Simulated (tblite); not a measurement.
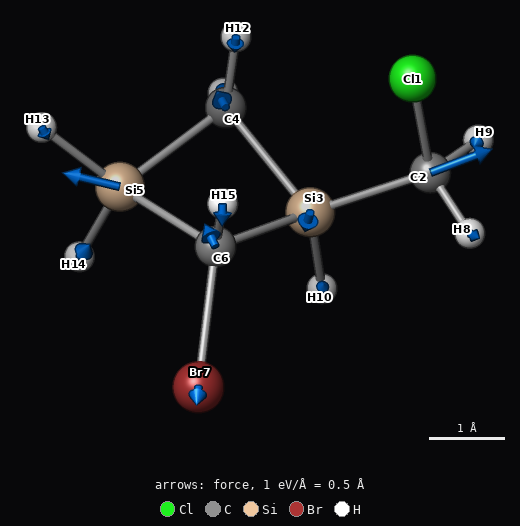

Starting geometry of C$_{3}$H$_{8}$BrClSi$_{2}$ with the computed forces as blue arrows. Style: ball-and-stick. Shown at a tilt.

Theory: GFN2-xTB geometry optimisation, gas phase (tblite 0.8.0). 

> What follows when this structure is relaxed?

It isn't relaxed: the largest force vector, on a C atom, is 1.80 eV/Å. The final displacements have little in common with the starting forces (cosine between the two patterns 0.11). After 109 geometry steps the energy has fallen by 0.423 eV. The largest moves after the best rigid fit, 1.31 Å, are those of H atoms. By element the largest moves are H 1.31 Å, Br 1.12 Å, Cl 0.69 Å, Si 0.49 Å, C 0.47 Å. Some distances before and after: C–Si 1.830 → 1.909 Å, Br–C 1.919 → 1.970 Å, C–Si 1.877 → 1.915 Å, H–Si 1.497 → 1.459 Å. Among the angles between lasting bonds that change: Br–C–H 113.2° → 104.7°, C–Si–H 112.1° → 119.9°, Si–C–Si 84.8° → 92.5°. Among other motions, torsion angles change about C–Si by about 45°, C–Si by about 40°, C–Si by about 40°. The run took 1 s on 1 thread of Arm Neoverse V1, with other jobs on the host.
